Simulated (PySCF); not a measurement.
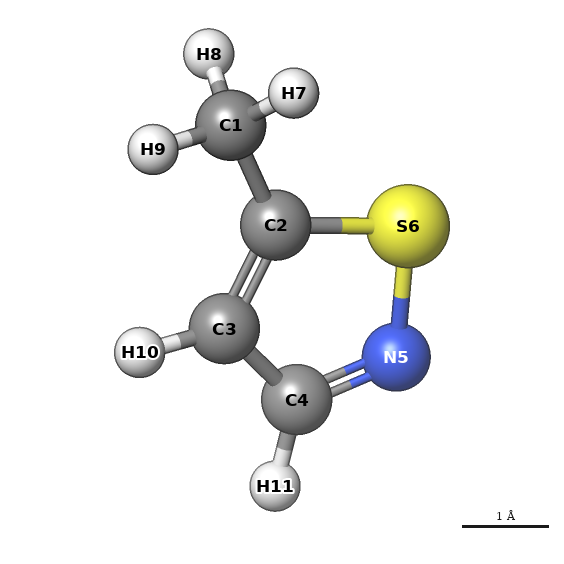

The atoms are numbered. The geometry was computed by an optimisation with PBE0-D3(BJ)/def2-SVP. No frequency run is at hand to confirm it as a minimum.

> How are the neighbours of atom 1 arranged?

C1 has 4 neighbours (C2 at 1.49, H7 at 1.10, H8 at 1.10, H9 at 1.10 Å); the arrangement is tetrahedral.

> How are the neighbours of atom 5 arranged?

N5 has 2 neighbours (C4 at 1.31, S6 at 1.66 Å); the arrangement is bent.

> Describe the coordination of atom 4.

C4 has 3 neighbours (C3 at 1.42, N5 at 1.31, H11 at 1.09 Å); the arrangement is trigonal planar.

> How are the neighbours of atom 6 arranged?

S6 has 2 neighbours (C2 at 1.72, N5 at 1.66 Å); the arrangement is bent.

> What is the dihedral angle C4–N5–S6–C2?

0° in size, that is syn (eclipsed).

Run time: the PBE0-D3(BJ)/def2-SVP geometry optimisation behind this (11 atoms in its input) took 33 s on one thread (processor not recorded).
